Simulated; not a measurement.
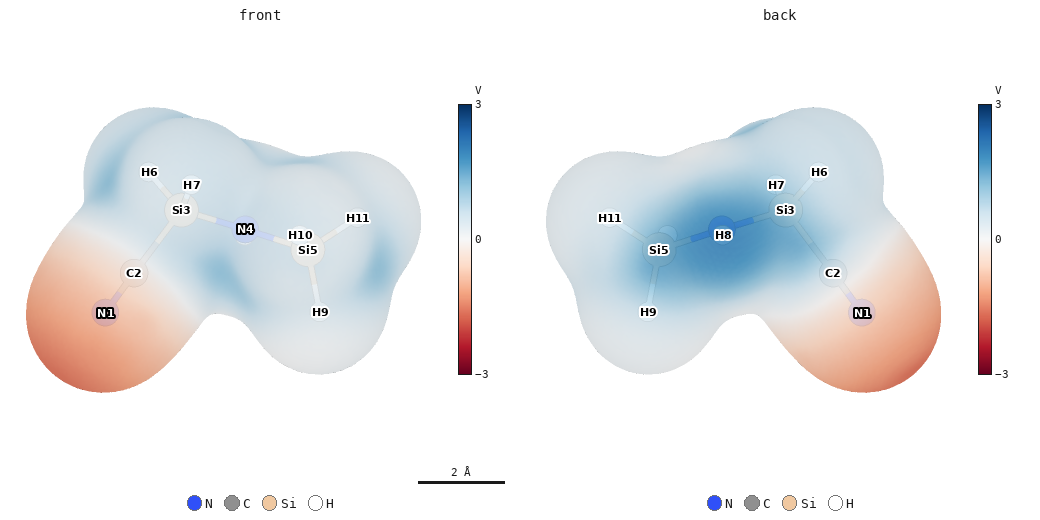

Figure 1: CH6N2Si2 (SMILES N#C[SiH2]N[SiH3]). The molecular electrostatic potential painted on the density surface at 0.001 e/bohr³, seen from the front and from behind; the colour scale runs from red (negative) to blue (positive).

Geometry: PBE0-D4/def2-TZVP.

Computed with RKS PBE0-D4/def2-TZVPP.

```xyz
11

N    -2.9194    1.6028    0.7344
C    -1.8674    1.4738    0.2825
Si   -0.1746    1.2313   -0.4546
N     0.1978   -0.4212   -0.6674
Si    0.9466   -1.4985    0.4695
H    -0.2148    1.9415   -1.7517
H     0.7703    1.8435    0.5017
H    -0.1835   -0.8500   -1.5000
H    -0.0157   -2.4900    1.0169
H     1.4676   -0.6490    1.5683
H     2.0584   -2.2410   -0.1790
```

Q: Describe the electrostatic potential map.

A: The most negative region (about −1.6 V) lies over N1, the most positive (about +2.0 V) over H8. N1 is a likely acceptor of a hydrogen bond.

The PBE0-D4/def2-TZVPP single point behind this (11 atoms in its input) took 3.3 s on 4 threads of Arm Neoverse V1. Command: `dft run in.yaml --threads 4 --pin off --events-out ev --progress --plain --max-ram 10444MiB`. The host was shared, so the time is rough. The program was a development build.
